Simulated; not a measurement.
**Simulated STM of W2CS2 MXene, 2 layers, AB**

Wanted: filled- and empty-state images of W2CS2 MXene, 2 layers, AB.

Method: plane-wave DFT, PBE-D4, built-in PAW, in the first sound run; inputs show where later runs differ.

**1. The starting structure**

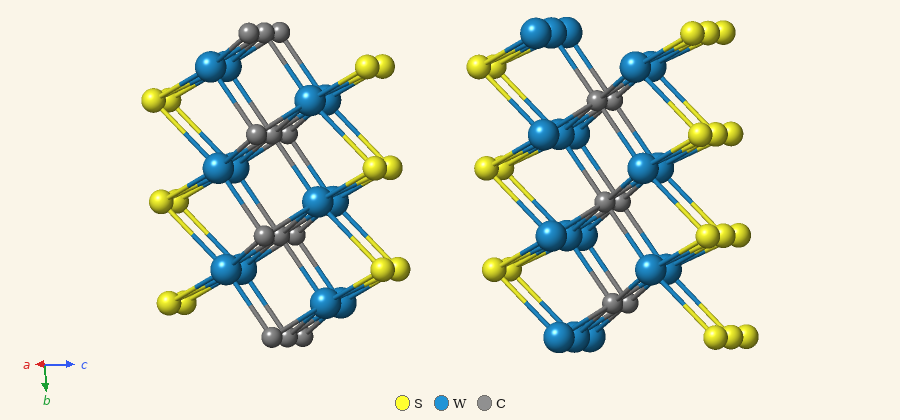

Start, viewed from the side, with the c axis across the page; sulfur yellow, tungsten blue, carbon grey. 2×3×1 cells are drawn. Bonds to atoms that aren't drawn are left out. Some periodic images of atoms are drawn too.

The cell holds 10 atoms: 4 S, 4 W and 2 C. Cell: a = 3.125 Å, b = 3.125 Å, c = 60.800 Å, α = 90.0°, β = 90.0°, γ = 120.0°. Vacuum lies along c.

Structure file:

```cif
data_structure
_symmetry_space_group_name_H-M 'P 1'
_symmetry_Int_Tables_number 1
_cell_length_a 3.1254
_cell_length_b 3.1254
_cell_length_c 60.8002
_cell_angle_alpha 90.000
_cell_angle_beta 90.000
_cell_angle_gamma 120.000
_cell_volume 514.34
loop_
_atom_site_label
_atom_site_type_symbol
_atom_site_fract_x
_atom_site_fract_y
_atom_site_fract_z
_atom_site_occupancy
S1 S 0.33333 0.66667 0.37747 1
W2 W 0.66667 0.33333 0.40611 1
C3 C 0.00000 0.00000 0.42640 1
W4 W 0.33333 0.66667 0.44668 1
S5 S 0.66667 0.33333 0.47533 1
S6 S 0.66667 0.33333 0.52467 1
W7 W 0.00000 0.00000 0.55332 1
C8 C 0.33333 0.66667 0.57360 1
W9 W 0.66667 0.33333 0.59389 1
S10 S 0.00000 0.00000 0.62253 1
```

**2. Relaxation**

The starting cell is a guess, so the in-plane lattice and the atoms are relaxed first, with the slab cut off from its images along the normal.

Contents of input.yaml:

```yaml
crystal:
  lattice:
    - [3.125408, 0.0, 0.0]
    - [-1.562704, 2.7066827252, 0.0]
    - [0.0, 0.0, 60.8001697964]
  atoms:
    - { symbol: S, position: [0.3333333333, 0.6666666667, 0.3774660511] }
    - { symbol: W, position: [0.6666666667, 0.3333333333, 0.4061146507] }
    - { symbol: C, position: [0.0, 0.0, 0.4263975337] }
    - { symbol: W, position: [0.3333333333, 0.6666666667, 0.4466804166] }
    - { symbol: S, position: [0.6666666667, 0.3333333333, 0.4753290162] }
    - { symbol: S, position: [0.6666666667, 0.3333333333, 0.5246709838] }
    - { symbol: W, position: [0.0, 0.0, 0.5533195834] }
    - { symbol: C, position: [0.3333333333, 0.6666666667, 0.5736024663] }
    - { symbol: W, position: [0.6666666667, 0.3333333333, 0.5938853493] }
    - { symbol: S, position: [0.0, 0.0, 0.6225339489] }
  periodic: [true, true, false]
kpoints:
  mp_grid: { grid: [10, 10, 1] }
hamiltonian:
  xc: pbe
  dispersion: d4
scf:
  occupations: { method: fermi_dirac, width: 0.05 }
  convergence: { dr2_threshold: 1.0e-09 }
relax:
  f_tol: 0.015
  max_steps: 90
  cell: {}
output:
  write_potential: true
  write_density: true
  volumetric_format: npy
```

On the command line:

```console
dft run input.yaml --threads 4 --pin off --max-ram 6144MiB --backend cpu --events-out ev --progress --plain --runs-dir out
```

Numbers of over 12 decimals in the logs are rounded to 6 here.

Log:

```text
Warning: relax.cell: scf.convergence.dr2_threshold = 1e-9 eV is looser than the 1.61285521484e-10 eV advised for a relaxation that steers and ends on the stress (1e-10 eV for each atom of the cell: 10, times the square of relax.cell.stress_2d_tol = 0.05 N/m over 24.9 Å (the atoms' height at the walk's start and 5 Å past either face), 2.008e-2 GPa, over a crystal's default 0.05). What an SCF threshold leaves in a stress goes as its square root, and in the free energy as the threshold itself, and one threshold admits the most on a small cell: [figures from the program's tests cut] Set scf.convergence.dr2_threshold to 1.61285521484e-10 eV or tighter. [rest of the remark cut]
Engine: dft, aarch64-unknown-linux-gnu
Pseudopotentials: kind: paw
Pseudopotential: S, paw, valence charge 6, recommended cutoff 420 eV (normal), S.paw
Pseudopotential: W, paw, valence charge 14, recommended cutoff 420 eV (normal), W.paw
Pseudopotential: C, paw, valence charge 4, recommended cutoff 420 eV (normal), C.paw
Functional definition: PBE
  parameter kappa = 0.804
  parameter beta = 0.066725
  exchange = pbe_x(kappa = kappa, mu = beta*pi^2/3)
  correlation = pbe_c(beta = beta)
Crystal: 10 atoms, lattice volume = 514.338 Å³
Basis set: ecut = 420 eV, 10007 PW (Γ), exchange–correlation on 48×48×864 points (8 copies of the dense FFT grid, shifted against one another)
Bands: 54, of which v1, the nominal top of the filled ones, is band 44 counted from 1 (43 counted from 0)
Symmetry: 12 space group operations
Space group: P-3m1 (ITA 164), of the structure as read, at distance tolerance 8.0e-5 Å
k-points: 14 of 100
Non-local potential: S, projectors of the file, l = 0: 2, l = 1: 2, l = 2: 2
Non-local potential: W, projectors of the file, l = 0: 3, l = 1: 2, l = 2: 2, l = 3: 1
Non-local potential: C, projectors of the file, l = 0: 2, l = 1: 2, l = 2: 1
PAW form: soft (Blöchl's): semilocal exchange-correlation on the pseudo side does not see the compensation charge
PAW one-centre angular grid: S, 110 points (default); XC on 64 Gauss nodes
PAW one-centre angular grid: W, 590 points (default); XC on 64 Gauss nodes
PAW one-centre angular grid: C, 110 points (default); XC on 64 Gauss nodes
Initial density: superposition of atomic densities (neutral atoms: chi_scale 0, normalization atom), corrected by the library's trained network
Initial wavefunctions: pseudopotential atomic-orbital guess
Functional: x = pbe(κ = 0.804, μ = 0.219515), c = pbe(β = 0.066725)
SCF iter   1: F=—  HF=-45655.372783 eV  |F-HF|=—  |Δ(HF+E_count)|=         —  Δρ=3.64e-3  dr2=2.75e-1  ethr=1.77e-3  ⟨swp⟩=13.9  Hψ=5207  notcnv=0
preconditioner: auto → LDOS  [insulator: Δε(μ)=0.188 eV  Ē_g=7.716 eV  σ=0.050 eV  W_gap=0.73  n_scr=38 (ndim 8)  ℏωp=12.3 eV  f_vac=0.696  D(μ)=2.17/eV (n_scr^D=16)  ε∞_Penn≈3.5  β→1.0]
SCF iter   2: F=—  HF=-45655.465359 eV  |F-HF|=—  |Δ(HF+E_count)|=   9.26e-2  Δρ=5.69e-3  dr2=1.32e0  ethr=3.12e-4  ⟨swp⟩=5.1  Hψ=2216  notcnv=0  defer=16  recentre
SCF iter   3: F=—  HF=-45655.366010 eV  |F-HF|=—  |Δ(HF+E_count)|=   9.93e-2  Δρ=1.67e-3  dr2=4.28e-2  ethr=3.12e-4  ⟨swp⟩=4.5  Hψ=1617  notcnv=0  defer=16
SCF iter   4: F=—  HF=-45655.366727 eV  |F-HF|=—  |Δ(HF+E_count)|=   7.17e-4  Δρ=4.26e-4  dr2=2.29e-3  ethr=4.86e-5  ⟨swp⟩=2.4  Hψ=1425  notcnv=0  defer=16
SCF iter   5: F=—  HF=-45655.366423 eV  |F-HF|=—  |Δ(HF+E_count)|=   3.04e-4  Δρ=1.90e-4  dr2=2.69e-4  ethr=2.61e-6  ⟨swp⟩=3.6  Hψ=1792  notcnv=0  defer=16
SCF iter   6: F=—  HF=-45655.366380 eV  |F-HF|=—  |Δ(HF+E_count)|=   4.27e-5  Δρ=5.01e-5  dr2=4.79e-5  ethr=3.06e-7  ⟨swp⟩=3.1  Hψ=1559  notcnv=0  defer=16
SCF iter   7: F=—  HF=-45655.366412 eV  |F-HF|=—  |Δ(HF+E_count)|=   3.21e-5  Δρ=2.12e-5  dr2=2.02e-5  ethr=5.45e-8  ⟨swp⟩=3.5  Hψ=1578  notcnv=0  defer=16
SCF iter   8: F=—  HF=-45655.366405 eV  |F-HF|=—  |Δ(HF+E_count)|=   6.75e-6  Δρ=6.12e-6  dr2=2.49e-7  ethr=2.30e-8  ⟨swp⟩=2.5  Hψ=1067  notcnv=0  defer=16
SCF iter   9: F=—  HF=-45655.366436 eV  |F-HF|=—  |Δ(HF+E_count)|=   3.06e-5  Δρ=2.48e-6  dr2=3.51e-8  ethr=2.83e-10  ⟨swp⟩=4.0  Hψ=1959  notcnv=0  defer=16
SCF iter  10: F=—  HF=-45655.366436 eV  |F-HF|=—  |Δ(HF+E_count)|=   5.43e-8  Δρ=1.03e-6  dr2=2.44e-8  ethr=3.99e-11  ⟨swp⟩=3.8  Hψ=1781  notcnv=0  defer=16
SCF iter  11: F=—  HF=-45655.366436 eV  |F-HF|=—  |Δ(HF+E_count)|=   7.84e-9  Δρ=3.31e-7  dr2=1.83e-9  ethr=2.78e-11  ⟨swp⟩=3.1  Hψ=1237  notcnv=0  defer=16
SCF iter  12: F=-45655.366436 eV  HF=-45655.366436 eV  |F-HF|=1.11e-9  |Δ(HF+E_count)|=   6.10e-9  Δρ=7.13e-8  dr2=5.22e-11  ethr=1.14e-12  ⟨swp⟩=14.2  Hψ=7084  notcnv=0
SCF 1 converged in 12 iterations: F = -45655.366436 eV  dr2 = 5.22e-11
  greatest PAW one-centre occupation: 1.000 electrons in one spin orbital (limit 2), on the W atom at site 8 (counted from 0), in its partial waves of l = 0
relax step   1: F+E_penalty+E_count = -45655.36643587 eV  Δ(F+E_penalty+E_count) = +0.000e0 eV  max|allowed force component| = 1.672e0 eV/Å  Δτ_max = 0.0000 Å  P = -6.528 N/m  Ω = 514.338 Å³  fix = [c, alpha, beta]  reactions: c -0.000 N/m  (12 SCF iters, accepted)
Crystal: 10 atoms, lattice volume = 519.976 Å³
Basis set: ecut = 420 eV, 10043 PW (Γ), exchange–correlation on 48×48×864 points (8 copies of the dense FFT grid, shifted against one another)
Initial density: handed on by an earlier stage of this run
Initial wavefunctions: those handed on with the density
iter 1 solved again at ethr=3.33e-4 eV; its pass at ethr=3.10e-3 eV (dr2=2.93e-1 eV) is discarded
SCF iter   1: F=—  HF=-45656.049093 eV  |F-HF|=—  |Δ(HF+E_count)|=         —  Δρ=6.58e-3  dr2=3.01e-1  ethr=3.33e-4  ⟨swp⟩=2.6  Hψ=6208  notcnv=0
preconditioner: auto → LDOS  [metal: Δε(μ)=0.063 eV  Ē_g=7.987 eV  σ=0.050 eV  W_gap=0.30  n_scr=38 (ndim 8)  ℏωp=12.2 eV  f_vac=0.703  D(μ)=2.89/eV (n_scr^D=18)  β→1.0]
SCF iter   2: F=—  HF=-45656.065910 eV  |F-HF|=—  |Δ(HF+E_count)|=   1.68e-2  Δρ=3.78e-3  dr2=4.72e-1  ethr=3.33e-4  ⟨swp⟩=4.4  Hψ=1662  notcnv=0
SCF iter   3: F=—  HF=-45656.017430 eV  |F-HF|=—  |Δ(HF+E_count)|=   4.85e-2  Δρ=1.24e-3  dr2=3.74e-2  ethr=3.33e-4  ⟨swp⟩=4.0  Hψ=1590  notcnv=0  defer=14
SCF iter   4: F=—  HF=-45656.013855 eV  |F-HF|=—  |Δ(HF+E_count)|=   3.57e-3  Δρ=2.91e-4  dr2=1.54e-3  ethr=4.25e-5  ⟨swp⟩=3.4  Hψ=1303  notcnv=0  defer=14
SCF iter   5: F=—  HF=-45656.013911 eV  |F-HF|=—  |Δ(HF+E_count)|=   5.58e-5  Δρ=1.03e-4  dr2=4.12e-4  ethr=1.74e-6  ⟨swp⟩=3.7  Hψ=1640  notcnv=0  defer=14
SCF iter   6: F=—  HF=-45656.013901 eV  |F-HF|=—  |Δ(HF+E_count)|=   9.78e-6  Δρ=3.39e-5  dr2=1.35e-5  ethr=4.68e-7  ⟨swp⟩=3.2  Hψ=1355  notcnv=0  defer=14
[...]
relax step   5: F+E_penalty+E_count = -45656.33452623 eV  Δ(F+E_penalty+E_count) = -7.724e-3 eV  max|allowed force component| = 5.075e-2 eV/Å  Δτ_max = 0.0693 Å  P = +0.191 N/m  Ω = 554.509 Å³  energy of the carried Pulay correction = -7.841e-3 eV  fix = [c, alpha, beta]  reactions: c +0.000 N/m  (9 SCF iters, accepted)
[...]
relax step   6: F+E_penalty+E_count = -45656.33573288 eV  Δ(F+E_penalty+E_count) = -1.207e-3 eV  max|allowed force component| = 1.486e-2 eV/Å  Δτ_max = 0.0212 Å  P = -0.118 N/m  Ω = 554.089 Å³  energy of the carried Pulay correction = -7.762e-3 eV  fix = [c, alpha, beta]  reactions: c -0.000 N/m  (8 SCF iters, accepted)
[...]
relax step   7: F+E_penalty+E_count = -45656.33594307 eV  Δ(F+E_penalty+E_count) = -2.102e-4 eV  max|allowed force component| = 3.240e-3 eV/Å  Δτ_max = 0.0080 Å  P = +0.009 N/m  Ω = 553.881 Å³  energy of the carried Pulay correction = -7.723e-3 eV  fix = [c, alpha, beta]  reactions: c +0.000 N/m  (8 SCF iters, accepted)
[...]
relax step   8: F+E_penalty+E_count = -45656.34681748 eV  Δ(F+E_penalty+E_count) = -1.087e-2 eV  max|allowed force component| = 2.745e-3 eV/Å  Δτ_max = 0.0000 Å  P = +0.150 N/m  Ω = 553.881 Å³  fix = [c, alpha, beta]  reactions: c +0.000 N/m  stress off target by 1.50e-1 N/m on what of the cell is left free  SCF on the basis re-selected at this cell (its energy is not comparable with the rows above)  (5 SCF iters)
[...]
relax step   9: F+E_penalty+E_count = -45656.34682235 eV  Δ(F+E_penalty+E_count) = -4.876e-6 eV  max|allowed force component| = 4.030e-3 eV/Å  Δτ_max = 0.0109 Å  P = +0.026 N/m  Ω = 554.370 Å³  energy of the carried Pulay correction = -9.458e-5 eV  fix = [c, alpha, beta]  reactions: c +0.000 N/m  (8 SCF iters, accepted)
iter 1 solved again at ethr=3.56e-7 eV; its pass at ethr=3.10e-3 eV (dr2=3.13e-4 eV) is discarded
SCF iter   1: F=—  HF=-45656.346859 eV  |F-HF|=—  |Δ(HF+E_count)|=         —  Δρ=4.20e-6  dr2=7.69e-9  ethr=3.56e-7  ⟨swp⟩=7.0  Hψ=9270  notcnv=0
eigensolver tolerance schedule: the retry pair's looser diagonalisation over-reported the residual by 40772.87 of it (diagonalisation noise at an unbounded share of the residual, at the tolerance the schedule requests for it); recorded, not acted on — ethr = c·dr2/N_el stays at c = 1.0e-1
preconditioner: auto → LDOS  [metal: Δε(μ)=0.052 eV  Ē_g=7.911 eV  σ=0.050 eV  W_gap=0.25  n_scr=38 (ndim 8)  ℏωp=11.8 eV  f_vac=0.709  D(μ)=6.89/eV (n_scr^D=28)  β→1.0]
SCF iter   2: F=—  HF=-45656.346934 eV  |F-HF|=—  |Δ(HF+E_count)|=   7.44e-5  Δρ=1.09e-6  dr2=5.13e-9  ethr=8.74e-12  ⟨swp⟩=8.4  Hψ=4260  notcnv=0
SCF iter   3: F=-45656.346934 eV  HF=-45656.346932 eV  |F-HF|=1.40e-6  |Δ(HF+E_count)|=   1.39e-6  Δρ=4.29e-7  dr2=5.02e-10  ethr=1.14e-12  ⟨swp⟩=17.9  Hψ=8772  notcnv=0
SCF 10 converged in 3 iterations: F = -45656.346934 eV  dr2 = 5.02e-10
relax step  10: F+E_penalty+E_count = -45656.34693361 eV  Δ(F+E_penalty+E_count) = -1.113e-4 eV  max|allowed force component| = 4.025e-3 eV/Å  Δτ_max = 0.0000 Å  P = +0.026 N/m  Ω = 554.370 Å³  fix = [c, alpha, beta]  reactions: c +0.000 N/m  stress off target by 2.58e-2 N/m on what of the cell is left free  SCF on the basis re-selected at this cell (its energy is not comparable with the rows above)  (3 SCF iters)
basis re-selected at this cell: Δ(F+E_penalty+E_count) = -1.113e-4 eV, ΔP = +0.000 N/m vs the last step (what re-selecting the basis moved, of the pressure what is left beyond the Pulay correction that the steps carried, after the strain that the cell walked since its last selection, with what the two solves' SCF thresholds leave and, on support functions, any second-order correction that the steps lacked; it is no m [...]
WARN: The input density's exchange-correlation potential varies sharply where the density is thin. Do not read a vacuum level from v_tot or v_xc, or from such a field of the output density. On a cell that repeats whose density bears no net charge and no dipole along the vacuum's axis use v_es (v_loc + v_h of the components); under efield.dipole_correction with no amplitude use v_es + v_field, which holds any external [...]
SCF converged after 3 iterations
Free energy (F): -45656.346934 eV
Harris-Foulkes:  -45656.346932 eV  (|F-HF|=1.40e-6)
Internal energy: -45656.294692 eV  (E = F + TS)
E sigma→0 (E₀):  -45656.320813 eV
Entropy (-TS):   -0.052241 eV (-5.224 meV/atom)
Fermi energy:    -5.034156 eV
--- Per-component energies (eV) ---
  E_band       = -2343.272643
  E_kinetic    = 2416.413556
  E_local      = -758490.855036  (includes V_loc(G=0)·N_el)
  E_nonlocal   = 168.168615
  E_hartree    = 377762.457205
  E_xc         = -1556.089251
  E_vxc        = -1429.090122  (∫ρ·V_xc dr)
  E_paw        = -36849.051314  (= ΣΔE_a)
  E_vpaw       = -532.827084  (= ΣTr[D̂ρ^β])
  E_aug_tail   = -0.000249  (compensation charges beyond the density's cutoff)
  E_ewald      = 370896.743064
  E_disp       = -4.081283  (pairwise vdW)
  E_smearing   = -0.052241  (= −TS)
  E_closure    = 0.000000  (closes the sum)
  Σ components = -45656.346934   (vs F -45656.346934, Δ=0.00e0)
--- Forces (eV/Å), atoms counted from 1 ---
  atom   1  S      0.00000000    -0.00000000    -0.00027078
  atom   2  W      0.00000000     0.00000000    -0.00402538
  atom   3  C      0.00000000    -0.00000000     0.00251198
  atom   4  W     -0.00000000    -0.00000000     0.00349439
  atom   5  S     -0.00000000     0.00000000    -0.00153838
  atom   6  S      0.00000000    -0.00000000     0.00153838
  atom   7  W      0.00000000     0.00000000    -0.00349439
  atom   8  C     -0.00000000     0.00000000    -0.00251198
  atom   9  W      0.00000000    -0.00000000     0.00402538
  atom  10  S     -0.00000000     0.00000000     0.00027078
  max |Σ_I F_I| component: 6.36e-18 eV/Å
--- 2D stress c σ (N/m, compression-positive) ---
        0.025803       0.000000       0.000000
        0.000000       0.025803      -0.000000
        0.000000      -0.000000       0.000000
  P = ½ c Tr σ = 0.0258 N/m
--- Band table (eV; the first three rows and the last of 14) ---
  k-point 0: bands = [... 40 lower, -6.1632, -6.0034, -5.7229, -5.7229, -5.6876, -5.6876, -4.3058, -4.3058, ... 6 higher]
  k-point 1: bands = [... 40 lower, -6.7550, -6.6534, -5.6718, -5.6393, -5.4262, -5.3071, -4.2687, -4.2504, ... 6 higher]
  k-point 2: bands = [... 40 lower, -7.5155, -7.2628, -5.7197, -5.6956, -5.1290, -4.9749, -4.0229, -4.0093, ... 6 higher]
  k-point 13: bands = [... 40 lower, -6.1319, -5.9599, -5.8702, -5.8431, -5.1216, -5.0800, -3.5373, -3.4424, ... 6 higher]
  the weakly bound empty levels are not read free of the cell's end (no_gap_told)
--- Relaxed structure (8 steps of the walk, 8 accepted, 2 SCFs on fresh bases) ---
  F+E_penalty+E_count = -45656.34693361 eV   max|allowed force component| = 4.025e-3 eV/Å   (the final SCF, on the basis selected at the relaxed cell)
  cell:  # Å, volume = 554.3700 Å³
    - [3.244757, 0, 0]
    - [-1.622378, 2.810042, 0]
    - [0, 0, 60.8001697964]
  atoms:
    - { symbol: S, position: [0.333333, 0.666667, 0.383598] }
    - { symbol: W, position: [0.666667, 0.333333, 0.410234] }
    - { symbol: C, position: [6.4751649026980936e-18, 1.2210181119334594e-17, 0.427730] }
    - { symbol: W, position: [0.333333, 0.666667, 0.445239] }
    - { symbol: S, position: [0.666667, 0.333333, 0.471845] }
    - { symbol: S, position: [0.666667, 0.333333, 0.528155] }
    - { symbol: W, position: [6.520399952524576e-18, 1.2300651218987396e-17, 0.554761] }
    - { symbol: C, position: [0.333333, 0.666667, 0.572270] }
    - { symbol: W, position: [0.666667, 0.333333, 0.589766] }
    - { symbol: S, position: [3.3723706132481848e-18, 6.004592540434956e-18, 0.616402] }
```

Run time: 87 s. Hardware: 4 threads of Arm Neoverse V1, shared host; peak memory 1.3 GiB.

Relaxation path:

```csv
step,energy less that of the first step (eV),largest force component (eV/Å),volume (Å³)
1,0.0000,1.6718,514.34
2,-0.6476,0.9595,519.98
3,-0.9182,0.5435,543.48
4,-0.9604,0.0657,556.42
5,-0.9681,0.0508,554.51
6,-0.9693,0.0149,554.09
7,-0.9695,0.0032,553.88
8*,-0.9804,0.0027,553.88
9,-0.9804,0.0040,554.37
10*,-0.9805,0.0040,554.37
```

Relaxation steps marked * repeat the geometry before them on a plane-wave basis chosen anew for their cell, so energy and pressure can jump there.

Forces are held to the 12 operations that the run works with; a distortion that breaks them can't arise in this run.

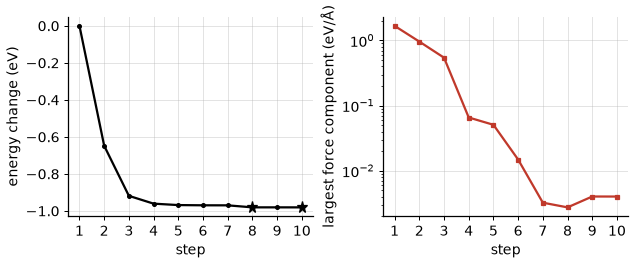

Energy and largest force along the relaxation. Stars mark steps on a basis chosen anew.

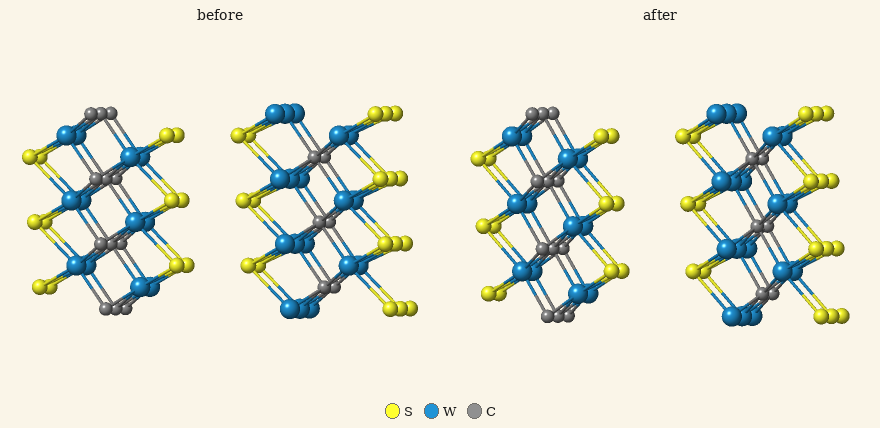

The structure before and after the relaxation, drawn at the same scale. Bonds to atoms that aren't drawn are left out.

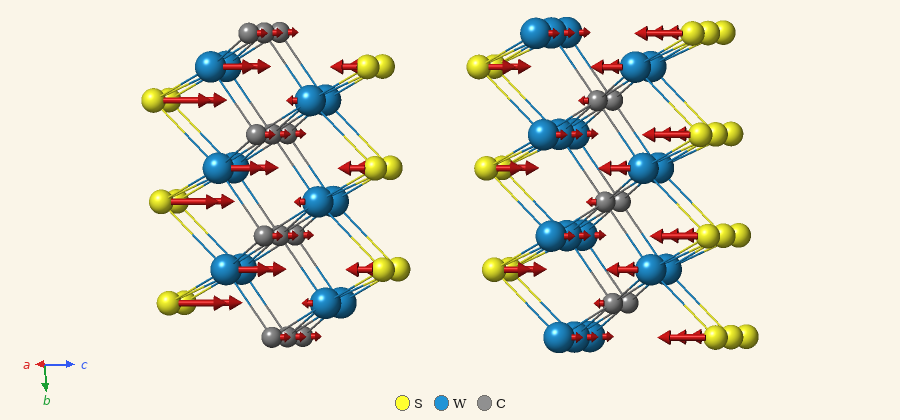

Displacements in the relaxation, exaggerated, measured against the changing cell; the longest in the cell stands for 0.37 Å. Bonds to atoms that aren't drawn are left out. 2×3×1 cells are drawn. Some periodic images of atoms are drawn too.

```csv
cell as run,before,after,change
a (Å),3.125,3.245,+3.8 %
b (Å),3.125,3.245,+3.8 %
```

The atoms that moved most (Å, along periodic axes as changes of fractional coordinates times the final cell, across vacuum about the mean position):

```csv
atom,dx,dy,dz,length
S10,0.000,0.000,-0.373,0.373
S1,0.000,0.000,0.373,0.373
W2,0.000,0.000,0.250,0.250
W9,0.000,0.000,-0.250,0.250
S5,0.000,0.000,-0.212,0.212
S6,0.000,0.000,0.212,0.212
W7,0.000,0.000,0.088,0.088
W4,0.000,0.000,-0.088,0.088
```

Final coordinates:

```cif
data_structure
_symmetry_space_group_name_H-M 'P 1'
_symmetry_Int_Tables_number 1
_cell_length_a 3.2448
_cell_length_b 3.2448
_cell_length_c 60.8002
_cell_angle_alpha 90.000
_cell_angle_beta 90.000
_cell_angle_gamma 120.000
_cell_volume 554.37
loop_
_atom_site_label
_atom_site_type_symbol
_atom_site_fract_x
_atom_site_fract_y
_atom_site_fract_z
_atom_site_occupancy
S1 S 0.33333 0.66667 0.38360 1
W2 W 0.66667 0.33333 0.41023 1
C3 C 0.00000 0.00000 0.42773 1
W4 W 0.33333 0.66667 0.44524 1
S5 S 0.66667 0.33333 0.47185 1
S6 S 0.66667 0.33333 0.52815 1
W7 W 0.00000 0.00000 0.55476 1
C8 C 0.33333 0.66667 0.57227 1
W9 W 0.66667 0.33333 0.58977 1
S10 S 0.00000 0.00000 0.61640 1
```

Numbers from this step:

```
energy at zero smearing : -45656.3208 eV
```

The lattice constant a goes from 3.125 to 3.245 Å.

(Continued in part 2 of 3.)

[Logs are printed without paths, hosts, clocks, repeated set-up lines and the standing remarks that a program may print on its own settings, such as how far it seeks lower states.]

[Hosts, paths, dates, database ids (printed as entryN), source tags and the programs' standing remarks are cut or masked in the printed files.]
